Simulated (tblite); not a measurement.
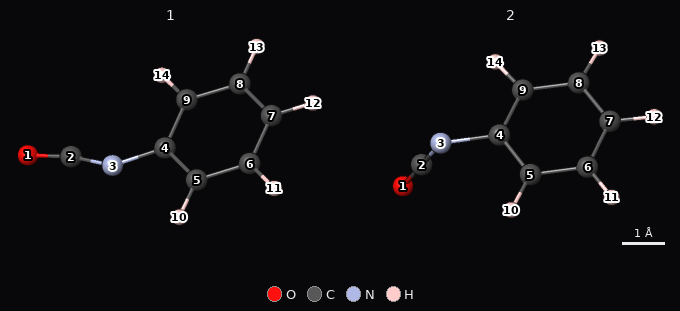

Two geometries of C₇H₅NO, drawn at one scale. One is the start of a relaxation, the other its converged end. The picture is a ball-and-stick view, seen at a tilt.

Level of theory: GFN2-xTB geometry optimisation, gas phase (tblite 0.8.0). 

Question: Which one is relaxed?

Answer: Structure 1 is the relaxed one. O1 moves most after the best rigid fit: 1.25 Å. Largest moves by element: O 1.25 Å, N 0.78 Å, H 0.52 Å, C 0.44 Å. Some distances before and after: O1–C2 1.255 → 1.158 Å, C2–N3 1.269 → 1.191 Å, N3–C4 1.443 → 1.374 Å, C4–C9 1.368 → 1.393 Å. Among the angles between lasting bonds that change: C2–N3–C4 118.0° → 146.7°, O1–C2–N3 179.7° → 169.8°, C6–C7–H12 116.1° → 120.1°. Among other motions, torsion angles change about N3–C4 by about 80°. Over 77 geometry steps the energy falls by 105.1 kJ/mol. The run took 0.44 s on 1 thread of Arm Neoverse V1, on a shared host.
